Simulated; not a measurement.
# Hf2CF2 MXene monolayer in a perpendicular field

Wanted: the out-of-plane response of the Hf2CF2 MXene monolayer. A positive field points along +c.

Main program and level: unnamed code; plane-wave DFT, PBE-D3(BJ), built-in PAW (set soft_1); PAW set soft_1.

**1. The starting structure**

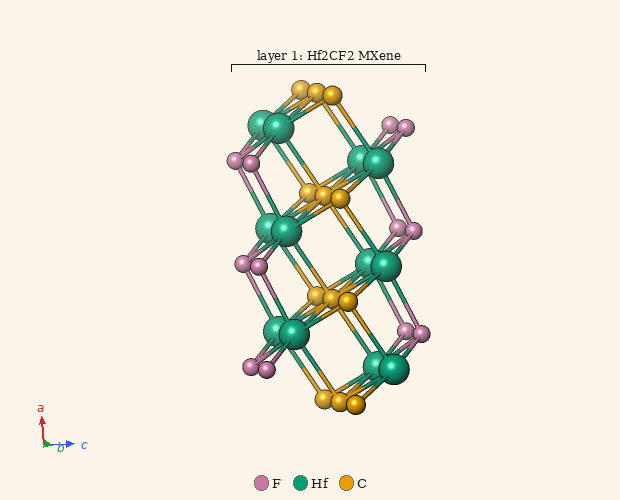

The cell as given, from the side, with the c axis across the page (fluorine pink, hafnium teal, carbon orange). 3×2×1 cells are drawn. Some periodic images of atoms are drawn too.

The cell holds 5 atoms: 2 F, 2 Hf and 1 C. Cell: a = 3.289 Å, b = 3.289 Å, c = 40.191 Å, α = 90.0°, β = 90.0°, γ = 120.0°. Vacuum lies along c.

**2. Relaxation**

The starting cell is a guess, so the in-plane lattice and the atoms are relaxed first, with the slab cut off from its images along the normal.

Input file input.yaml:

```yaml
crystal:
  lattice:
    - [3.289, 0.0, 0.0]
    - [-1.6445, 2.848357553, 0.0]
    - [0.0, 0.0, 40.1906824045]
  atoms:
    - { symbol: F, position: [0.3333333333, 0.6666666667, 0.4428887228] }
    - { symbol: Hf, position: [0.6666666667, 0.3333333333, 0.4677101334] }
    - { symbol: C, position: [0.0, 0.0, 0.5] }
    - { symbol: Hf, position: [0.3333333333, 0.6666666667, 0.5322898666] }
    - { symbol: F, position: [0.6666666667, 0.3333333333, 0.5571112772] }
  periodic: [true, true, false]
kpoints:
  mp_grid: { grid: [12, 12, 1] }
hamiltonian:
  xc: pbe
  dispersion: d3bj
  pseudopotentials: { kind: paw, paw: { folder: soft_1 } }
scf:
  occupations: { method: fermi_dirac, width: 0.05 }
  convergence: { dr2_threshold: 1.0e-09 }
relax:
  f_tol: 0.004
  max_steps: 90
  cell: {}
output:
  write_potential: true
  write_density: true
  volumetric_format: npy
```

Started as:

```console
> dft run input.yaml --threads 2 --pin off --max-ram 3072MiB --backend cpu --events-out ev --progress --plain --runs-dir out
```

Numbers of over 12 decimals in the logs are rounded to 6 here.

Log:

```text
Warning: relax.cell: scf.convergence.dr2_threshold = 1e-9 eV is looser than the 2.34865266811e-10 eV advised for a relaxation that steers and ends on the stress (1e-10 eV for each atom of the cell: 5, times the square of relax.cell.stress_2d_tol = 0.05 N/m over 14.6 Å (the atoms' height at the walk's start and 5 Å past either face), 3.427e-2 GPa, over a crystal's default 0.05). What an SCF threshold leaves in a stress goes as its square root, and in the free energy as the threshold itself, and one threshold admits the most on a small cell: [figures from the program's tests cut] Set scf.convergence.dr2_threshold to 2.34865266811e-10 eV or tighter. [rest of the remark cut]
Engine: dft, aarch64-unknown-linux-gnu
Pseudopotentials: kind: paw
Pseudopotential: F, paw, valence charge 7, recommended cutoff 420 eV (normal), soft_1/F.paw
Pseudopotential: Hf, paw, valence charge 26, recommended cutoff 420 eV (normal), soft_1/Hf.paw
Pseudopotential: C, paw, valence charge 4, recommended cutoff 420 eV (normal), soft_1/C.paw
Functional definition: PBE
  parameter kappa = 0.804
  parameter beta = 0.066725
  exchange = pbe_x(kappa = kappa, mu = beta*pi^2/3)
  correlation = pbe_c(beta = beta)
Crystal: 5 atoms, lattice volume = 376.516 Å³
Basis set: ecut = 420 eV, 7479 PW (Γ), exchange–correlation on 48×48×540 points (8 copies of the dense FFT grid, shifted against one another)
Bands: 42, of which v1, the nominal top of the filled ones, is band 35 counted from 1 (34 counted from 0)
Symmetry: 12 space group operations
Space group: P-3m1 (ITA 164), of the structure as read, at distance tolerance 7.2e-5 Å
k-points: 19 of 144
Non-local potential: F, projectors of the file, l = 0: 2, l = 1: 2, l = 2: 1
Non-local potential: Hf, projectors of the file, l = 0: 3, l = 1: 2, l = 2: 2, l = 3: 3
Non-local potential: C, projectors of the file, l = 0: 2, l = 1: 2, l = 2: 1
PAW form: soft (Blöchl's): semilocal exchange-correlation on the pseudo side does not see the compensation charge
PAW one-centre angular grid: F, 110 points (default); XC on 64 Gauss nodes
PAW one-centre angular grid: Hf, 590 points (default); XC on 64 Gauss nodes
PAW one-centre angular grid: C, 110 points (default); XC on 64 Gauss nodes
Initial density: superposition of atomic densities (neutral atoms: chi_scale 0, normalization atom)
Initial wavefunctions: pseudopotential atomic-orbital guess
Functional: x = pbe(κ = 0.804, μ = 0.219515), c = pbe(β = 0.066725)
SCF iter   1: F=—  HF=-33322.503187 eV  |F-HF|=—  |Δ(HF+E_count)|=         —  Δρ=5.27e-2  dr2=2.19e1  ethr=3.10e-3  ⟨swp⟩=13.3  Hψ=4772  notcnv=0  defer=1
preconditioner: auto → LDOS  [metal: Δε(μ)=0.063 eV  Ē_g=18.042 eV  σ=0.050 eV  W_gap=0.30  n_scr=26 (ndim 8)  ℏωp=15.5 eV  f_vac=0.809  D(μ)=1.60/eV (n_scr^D=10)  β→1.0]
SCF iter   2: F=—  HF=-33322.186202 eV  |F-HF|=—  |Δ(HF+E_count)|=   3.17e-1  Δρ=6.58e-2  dr2=6.71e1  ethr=3.10e-3  ⟨swp⟩=9.7  Hψ=2609  notcnv=0  defer=61  recentre
SCF iter   3: F=—  HF=-33317.372688 eV  |F-HF|=—  |Δ(HF+E_count)|=    4.81e0  Δρ=1.21e-2  dr2=2.09e0  ethr=3.10e-3  ⟨swp⟩=7.1  Hψ=2937  notcnv=0  defer=18
SCF iter   4: F=—  HF=-33316.931553 eV  |F-HF|=—  |Δ(HF+E_count)|=   4.41e-1  Δρ=3.63e-3  dr2=2.06e-1  ethr=2.98e-3  ⟨swp⟩=4.8  Hψ=1565  notcnv=0  defer=31
SCF iter   5: F=—  HF=-33316.914758 eV  |F-HF|=—  |Δ(HF+E_count)|=   1.68e-2  Δρ=1.45e-3  dr2=6.43e-2  ethr=2.94e-4  ⟨swp⟩=5.8  Hψ=1885  notcnv=0  defer=33
SCF iter   6: F=—  HF=-33316.907130 eV  |F-HF|=—  |Δ(HF+E_count)|=   7.63e-3  Δρ=6.01e-4  dr2=5.42e-2  ethr=9.19e-5  ⟨swp⟩=4.3  Hψ=1491  notcnv=0  defer=30
SCF iter   7: F=—  HF=-33316.894669 eV  |F-HF|=—  |Δ(HF+E_count)|=   1.25e-2  Δρ=5.48e-4  dr2=3.11e-2  ethr=7.75e-5  ⟨swp⟩=3.9  Hψ=1056  notcnv=0  defer=31
SCF iter   8: F=—  HF=-33316.883450 eV  |F-HF|=—  |Δ(HF+E_count)|=   1.12e-2  Δρ=2.73e-4  dr2=2.96e-3  ethr=4.45e-5  ⟨swp⟩=6.1  Hψ=1326  notcnv=0  defer=34
SCF iter   9: F=—  HF=-33316.883005 eV  |F-HF|=—  |Δ(HF+E_count)|=   4.45e-4  Δρ=3.76e-4  dr2=3.79e-3  ethr=4.23e-6  ⟨swp⟩=5.5  Hψ=1794  notcnv=0  defer=33
SCF iter  10: F=—  HF=-33316.882696 eV  |F-HF|=—  |Δ(HF+E_count)|=   3.09e-4  Δρ=2.83e-4  dr2=8.58e-4  ethr=4.23e-6  ⟨swp⟩=4.3  Hψ=1862  notcnv=0  defer=24
SCF iter  11: F=—  HF=-33316.882434 eV  |F-HF|=—  |Δ(HF+E_count)|=   2.62e-4  Δρ=7.29e-5  dr2=2.60e-5  ethr=1.23e-6  ⟨swp⟩=2.8  Hψ=1603  notcnv=0  defer=22
SCF iter  12: F=—  HF=-33316.882346 eV  |F-HF|=—  |Δ(HF+E_count)|=   8.73e-5  Δρ=1.65e-5  dr2=8.95e-6  ethr=3.71e-8  ⟨swp⟩=3.2  Hψ=1895  notcnv=0  defer=22
SCF iter  13: F=—  HF=-33316.882345 eV  |F-HF|=—  |Δ(HF+E_count)|=   1.44e-6  Δρ=5.07e-6  dr2=1.47e-7  ethr=1.28e-8  ⟨swp⟩=3.1  Hψ=1634  notcnv=0  defer=22
SCF iter  14: F=—  HF=-33316.882236 eV  |F-HF|=—  |Δ(HF+E_count)|=   1.09e-4  Δρ=1.94e-6  dr2=3.20e-8  ethr=2.10e-10  ⟨swp⟩=3.8  Hψ=2214  notcnv=0  defer=22
SCF iter  15: F=—  HF=-33316.882236 eV  |F-HF|=—  |Δ(HF+E_count)|=   1.23e-8  Δρ=5.16e-7  dr2=5.76e-9  ethr=4.57e-11  ⟨swp⟩=3.1  Hψ=1679  notcnv=0  defer=22
SCF iter  16: F=-33316.882236 eV  HF=-33316.882236 eV  |F-HF|=1.24e-10  |Δ(HF+E_count)|=   2.69e-9  Δρ=2.30e-7  dr2=3.90e-10  ethr=1.43e-12  ⟨swp⟩=13.3  Hψ=10281  notcnv=0
SCF 1 converged in 16 iterations: F = -33316.882236 eV  dr2 = 3.90e-10
  greatest PAW one-centre occupation: 0.998 electrons in one spin orbital (limit 2), on the Hf atom at site 3 (counted from 0), in its partial waves of l = 0
relax step   1: F+E_penalty+E_count = -33316.88223573 eV  Δ(F+E_penalty+E_count) = +0.000e0 eV  max|allowed force component| = 4.699e0 eV/Å  Δτ_max = 0.0000 Å  P = +5.745 N/m  Ω = 376.516 Å³  fix = [c, alpha, beta]  reactions: c +0.000 N/m  (16 SCF iters, accepted)
Crystal: 5 atoms, lattice volume = 372.741 Å³
Basis set: ecut = 420 eV, 7395 PW (Γ), exchange–correlation on 48×48×540 points (8 copies of the dense FFT grid, shifted against one another)
Initial density: handed on by an earlier stage of this run
Initial wavefunctions: those handed on with the density
iter 1 solved again at ethr=8.28e-4 eV; its pass at ethr=3.10e-3 eV (dr2=5.80e-1 eV) is discarded
SCF iter   1: F=—  HF=-33318.119073 eV  |F-HF|=—  |Δ(HF+E_count)|=         —  Δρ=1.15e-2  dr2=5.80e-1  ethr=8.28e-4  ⟨swp⟩=2.4  Hψ=5272  notcnv=0
preconditioner: auto → LDOS  [insulator: Δε(μ)=0.287 eV  Ē_g=17.773 eV  σ=0.050 eV  W_gap=0.74  n_scr=26 (ndim 8)  ℏωp=15.6 eV  f_vac=0.828  D(μ)=0.73/eV (n_scr^D=6)  ε∞_Penn≈1.8  β→1.0]
SCF iter   2: F=—  HF=-33318.070271 eV  |F-HF|=—  |Δ(HF+E_count)|=   4.88e-2  Δρ=9.84e-3  dr2=4.67e-1  ethr=8.28e-4  ⟨swp⟩=5.7  Hψ=2702  notcnv=0  defer=20
[...]
SCF iter   7: F=—  HF=-33318.203282 eV  |F-HF|=—  |Δ(HF+E_count)|=   1.97e-4  Δρ=1.76e-5  dr2=6.54e-7  ethr=9.02e-9  ⟨swp⟩=3.3  Hψ=1850  notcnv=0  defer=30
SCF iter   8: F=—  HF=-33318.203283 eV  |F-HF|=—  |Δ(HF+E_count)|=   1.98e-7  Δρ=3.62e-6  dr2=3.16e-8  ethr=9.35e-10  ⟨swp⟩=3.1  Hψ=1681  notcnv=0  defer=30
SCF iter   9: F=—  HF=-33318.203283 eV  |F-HF|=—  |Δ(HF+E_count)|=   8.70e-8  Δρ=8.24e-7  dr2=2.42e-9  ethr=4.52e-11  ⟨swp⟩=3.4  Hψ=1882  notcnv=0  defer=30
SCF iter  10: F=-33318.203283 eV  HF=-33318.203283 eV  |F-HF|=6.57e-9  |Δ(HF+E_count)|=   1.14e-8  Δρ=3.12e-7  dr2=2.57e-10  ethr=1.43e-12  ⟨swp⟩=13.1  Hψ=7494  notcnv=0
SCF 3 converged in 10 iterations: F = -33318.203283 eV  dr2 = 2.57e-10
relax step   3: F+E_penalty+E_count = -33318.20328278 eV  Δ(F+E_penalty+E_count) = -2.753e-1 eV  max|allowed force component| = 4.435e-1 eV/Å  Δτ_max = 0.1966 Å  P = +0.282 N/m  Ω = 364.194 Å³  energy of the carried Pulay correction = +4.197e-3 eV  fix = [c, alpha, beta]  reactions: c +0.000 N/m  (10 SCF iters, accepted)
[...]
relax step   4: F+E_penalty+E_count = -33318.22408150 eV  Δ(F+E_penalty+E_count) = -2.080e-2 eV  max|allowed force component| = 5.896e-2 eV/Å  Δτ_max = 0.0577 Å  P = +0.307 N/m  Ω = 368.786 Å³  energy of the carried Pulay correction = +2.616e-3 eV  fix = [c, alpha, beta]  reactions: c +0.000 N/m  (9 SCF iters, accepted)
[...]
relax step   5: F+E_penalty+E_count = -33318.22412590 eV  Δ(F+E_penalty+E_count) = -4.439e-5 eV  max|allowed force component| = 1.082e-2 eV/Å  Δτ_max = 0.0065 Å  P = -0.225 N/m  Ω = 369.722 Å³  energy of the carried Pulay correction = +2.297e-3 eV  fix = [c, alpha, beta]  reactions: c -0.000 N/m  (7 SCF iters, accepted)
[...]
relax step   6: F+E_penalty+E_count = -33318.22441972 eV  Δ(F+E_penalty+E_count) = -2.938e-4 eV  max|allowed force component| = 5.188e-4 eV/Å  Δτ_max = 0.0005 Å  P = -0.006 N/m  Ω = 369.159 Å³  energy of the carried Pulay correction = +2.489e-3 eV  fix = [c, alpha, beta]  reactions: c -0.000 N/m  (6 SCF iters, accepted)
[...]
relax step   7: F+E_penalty+E_count = -33318.22223554 eV  Δ(F+E_penalty+E_count) = +2.184e-3 eV  max|allowed force component| = 1.031e-3 eV/Å  Δτ_max = 0.0000 Å  P = -0.053 N/m  Ω = 369.159 Å³  fix = [c, alpha, beta]  reactions: c -0.000 N/m  stress off target by 5.31e-2 N/m on what of the cell is left free  SCF on the basis re-selected at this cell (its energy is not comparable with the rows above)  (5 SCF iters)
[...]
relax step   8: F+E_penalty+E_count = -33318.22230387 eV  Δ(F+E_penalty+E_count) = -6.832e-5 eV  max|allowed force component| = 1.380e-4 eV/Å  Δτ_max = 0.0005 Å  P = +0.000 N/m  Ω = 368.988 Å³  energy of the carried Pulay correction = +6.089e-5 eV  fix = [c, alpha, beta]  reactions: c +0.000 N/m  (5 SCF iters, accepted)
iter 1 solved again at ethr=1.43e-7 eV; its pass at ethr=3.10e-3 eV (dr2=1.00e-4 eV) is discarded
SCF iter   1: F=—  HF=-33318.222309 eV  |F-HF|=—  |Δ(HF+E_count)|=         —  Δρ=1.69e-6  dr2=3.09e-9  ethr=1.43e-7  ⟨swp⟩=7.1  Hψ=8751  notcnv=0
eigensolver tolerance schedule: the retry pair's looser diagonalisation over-reported the residual by 32373.42 of it (diagonalisation noise at an unbounded share of the residual, at the tolerance the schedule requests for it); recorded, not acted on — ethr = c·dr2/N_el stays at c = 1.0e-1
SCF iter   2: F=—  HF=-33318.222265 eV  |F-HF|=—  |Δ(HF+E_count)|=   4.44e-5  Δρ=1.64e-6  dr2=4.22e-9  ethr=4.42e-12  ⟨swp⟩=8.2  Hψ=4948  notcnv=0
SCF iter   3: F=-33318.222265 eV  HF=-33318.222265 eV  |F-HF|=3.42e-10  |Δ(HF+E_count)|=   1.43e-9  Δρ=7.04e-7  dr2=7.50e-10  ethr=1.43e-12  ⟨swp⟩=20.4  Hψ=11054  notcnv=0
SCF 9 converged in 3 iterations: F = -33318.222265 eV  dr2 = 7.50e-10
relax step   9: F+E_penalty+E_count = -33318.22226504 eV  Δ(F+E_penalty+E_count) = +3.882e-5 eV  max|allowed force component| = 1.404e-4 eV/Å  Δτ_max = 0.0000 Å  P = -0.001 N/m  Ω = 368.988 Å³  fix = [c, alpha, beta]  reactions: c -0.000 N/m  stress off target by 7.27e-4 N/m on what of the cell is left free  SCF on the basis re-selected at this cell (its energy is not comparable with the rows above)  (3 SCF iters)
basis re-selected at this cell: Δ(F+E_penalty+E_count) = +3.882e-5 eV, ΔP = -0.001 N/m vs the last step (what re-selecting the basis moved, of the pressure what is left beyond the Pulay correction that the steps carried, after the strain that the cell walked since its last selection, with what the two solves' SCF thresholds leave and, on support functions, any second-order correction that the steps lacked; it is no m [...]
WARN: The output density's exchange-correlation potential varies sharply where the density is thin. Do not read a vacuum level from v_tot or v_xc, or from such a field of the output density. On a cell that repeats whose density bears no net charge and no dipole along the vacuum's axis use v_es (v_loc + v_h of the components); under efield.dipole_correction with no amplitude use v_es + v_field, which holds any externa [...]
SCF converged after 3 iterations
Free energy (F): -33318.222265 eV
Harris-Foulkes:  -33318.222265 eV  (|F-HF|=3.42e-10)
Internal energy: -33318.210587 eV  (E = F + TS)
E sigma→0 (E₀):  -33318.216426 eV
Entropy (-TS):   -0.011678 eV (-2.336 meV/atom)
Fermi energy:    -3.724755 eV
--- Per-component energies (eV) ---
  E_band       = -1484.170784
  E_kinetic    = 1301.293288
  E_local      = -410135.148659  (includes V_loc(G=0)·N_el)
  E_nonlocal   = 317.822886
  E_hartree    = 204035.852476
  E_xc         = -735.846947
  E_vxc        = -767.732785  (∫ρ·V_xc dr)
  E_paw        = -15904.902525  (= ΣΔE_a)
  E_vpaw       = -272.108094  (= ΣTr[D̂ρ^β])
  E_aug_tail   = 0.001637  (compensation charges beyond the density's cutoff)
  E_ewald      = 187803.592943
  E_disp       = -0.875685  (pairwise vdW)
  E_smearing   = -0.011678  (= −TS)
  E_closure    = -0.000000  (closes the sum)
  Σ components = -33318.222265   (vs F -33318.222265, Δ=0.00e0)
--- Forces (eV/Å), atoms counted from 1 ---
  atom   1  F     -0.00000000    -0.00000000     0.00007007
  atom   2  Hf     0.00000000     0.00000000    -0.00014040
  atom   3  C      0.00000000     0.00000000     0.00000000
  atom   4  Hf    -0.00000000    -0.00000000     0.00014040
  atom   5  F      0.00000000     0.00000000    -0.00007007
  max |Σ_I F_I| component: 9.25e-18 eV/Å
--- 2D stress c σ (N/m, compression-positive) ---
       -0.000727       0.000000       0.000000
        0.000000      -0.000727      -0.000000
        0.000000      -0.000000      -0.000000
  P = ½ c Tr σ = -0.0007 N/m
--- Band table (eV; the first three rows and the last of 19) ---
  k-point 0: bands = [... 31 lower, -8.6148, -7.0977, -7.0977, -3.4423, -3.4423, -3.1253, -2.2291, -2.1267, ... 3 higher]
  k-point 1: bands = [... 31 lower, -8.5390, -7.3425, -7.1161, -3.7660, -3.2773, -3.0730, -2.0190, -1.9806, ... 3 higher]
  k-point 2: bands = [... 31 lower, -8.3638, -7.8488, -7.1491, -4.3983, -2.9038, -2.8038, -1.8758, -1.6592, ... 3 higher]
  k-point 18: bands = [... 31 lower, -8.5153, -8.5153, -7.4933, -3.2519, -2.4357, -2.4357, -0.7642, -0.1218, ... 3 higher]
  the weakly bound empty levels are not read free of the cell's end (no_gap_told)
--- Relaxed structure (7 steps of the walk, 7 accepted, 2 SCFs on fresh bases) ---
  F+E_penalty+E_count = -33318.22226504 eV   max|allowed force component| = 1.404e-4 eV/Å   (the final SCF, on the basis selected at the relaxed cell)
  cell:  # Å, volume = 368.9879 Å³
    - [3.255953, 0, 0]
    - [-1.627976, 2.819738, 0]
    - [0, 0, 40.1906824045]
  atoms:
    - { symbol: F, position: [0.333333, 0.666667, 0.436380] }
    - { symbol: Hf, position: [0.666667, 0.333333, 0.470083] }
    - { symbol: C, position: [0, 0, 0.5] }
    - { symbol: Hf, position: [0.333333, 0.666667, 0.529917] }
    - { symbol: F, position: [0.666667, 0.333333, 0.563620] }
```

Wall time 1.8 min (2 threads of Arm Neoverse V1, shared host); peak memory 0.72 GiB; 3.5 min of CPU time.

The steps of the relaxation:

```csv
step,energy less that of the first step (eV),largest force component (eV/Å),volume (Å³)
1,0.0000,4.6991,376.52
2,-1.0457,2.5097,372.74
3,-1.3210,0.4435,364.19
4,-1.3418,0.0590,368.79
5,-1.3419,0.0108,369.72
6,-1.3422,0.0005,369.16
7*,-1.3400,0.0010,369.16
8,-1.3401,0.0001,368.99
9*,-1.3400,0.0001,368.99
```

Relaxation steps marked * repeat the geometry before them on a plane-wave basis chosen anew for their cell, so energy and pressure can jump there.

The run keeps the 12 symmetry operations that it works with, so distortions that break them were not tested.

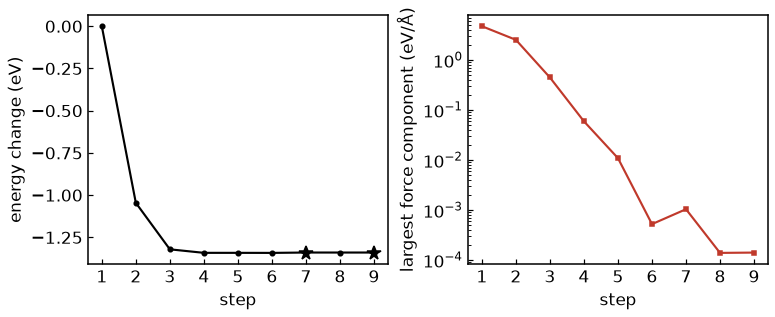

Energy and largest force along the relaxation. Stars mark steps on a basis chosen anew.

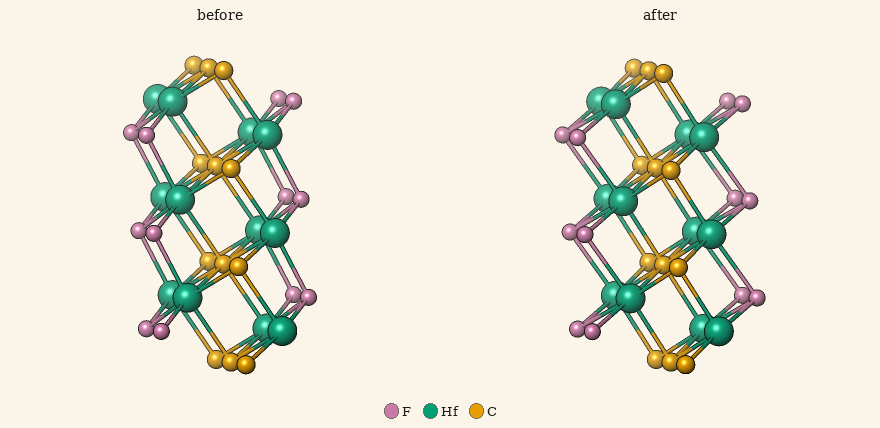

Before and after, at one scale.

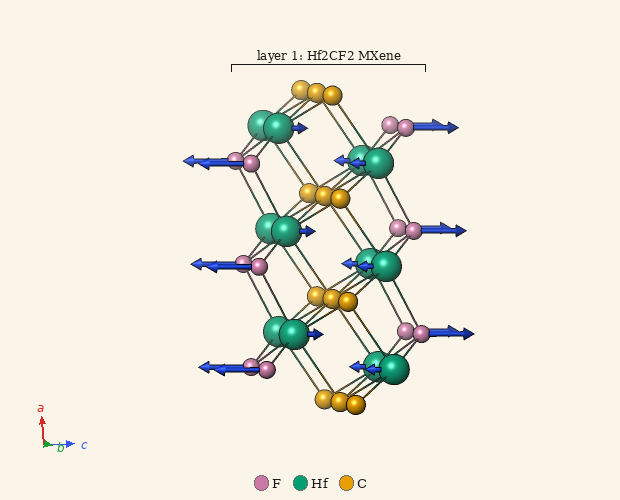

Displacements in the relaxation, exaggerated, measured against the changing cell; the longest in the cell stands for 0.26 Å. 3×2×1 cells are drawn. Some periodic images of atoms are drawn too.

```csv
cell as run,before,after,change
a (Å),3.289,3.256,-1.0 %
b (Å),3.289,3.256,-1.0 %
```

The atoms that moved most (Å, along periodic axes as changes of fractional coordinates times the final cell, across vacuum about the mean position):

```csv
atom,dx,dy,dz,length
F5,0.000,0.000,0.262,0.262
F1,0.000,0.000,-0.262,0.262
Hf2,0.000,0.000,0.095,0.095
Hf4,0.000,0.000,-0.095,0.095
```

Final coordinates:

```xyz
5
Lattice="3.2560 0.0000 0.0000 -1.6280 2.8197 0.0000 0.0000 0.0000 40.1907" Properties=species:S:1:pos:R:3
F     0.0000    1.8798   17.5384
Hf    1.6280    0.9399   18.8930
C     0.0000    0.0000   20.0953
Hf    0.0000    1.8798   21.2977
F     1.6280    0.9399   22.6523
```

This step gave:

```
energy at zero smearing : -33318.2164 eV
```

The lattice constant a goes from 3.289 to 3.256 Å.

(Continued in part 2 of 2.)

[Logs are printed without paths, hosts, clocks, repeated set-up lines and the standing remarks that a program may print on its own settings, such as how far it seeks lower states.]

[Hosts, paths, dates, database ids (printed as entryN), source tags and the programs' standing remarks are cut or masked in the printed files.]

[Maps of the electrostatic potential energy from the program leave out the sawtooth potential of an applied field or a dipole correction, so their vacuum need not be flat; planar profiles and work functions include it.]
